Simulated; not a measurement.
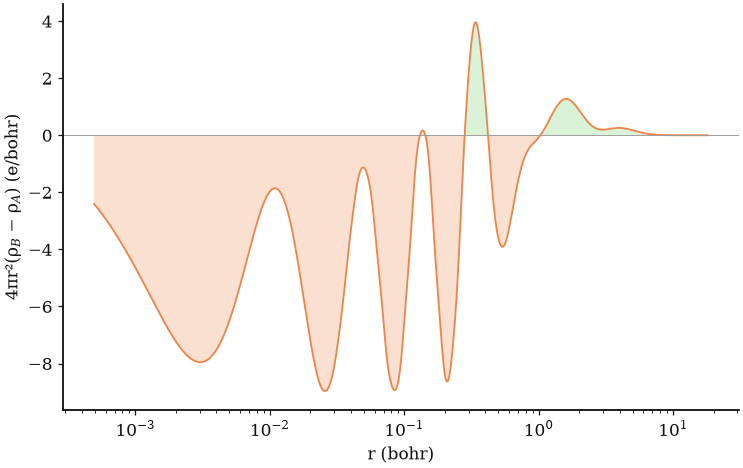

Two nuclei with the same 102 electrons, [Rn] 5f14 7s2, were computed: No; Rf²⁺. Level of theory: scalar-relativistic Kohn-Sham, LB94 model potential, spin-unpolarised, spherical densities, finite nucleus. Computed with the in-house radial solver.

The plot shows the radial density of run B less that of run A; on the logarithmic r axis, areas aren't charges.

Assign A and B and describe the change of the density.

Answer. A is Rf²⁺; B is No. B holds 2.3 electrons more than A where the difference is positive (most at r = 0.34 bohr) and 2.3 electrons fewer where it is negative (most at r = 0.026 bohr), with no net change. The larger nuclear charge draws every shell in.

Run times: of two timed runs behind this, the shorter took 5.3 s of wall time and the longer 5.6 s, on one thread (processor not recorded).
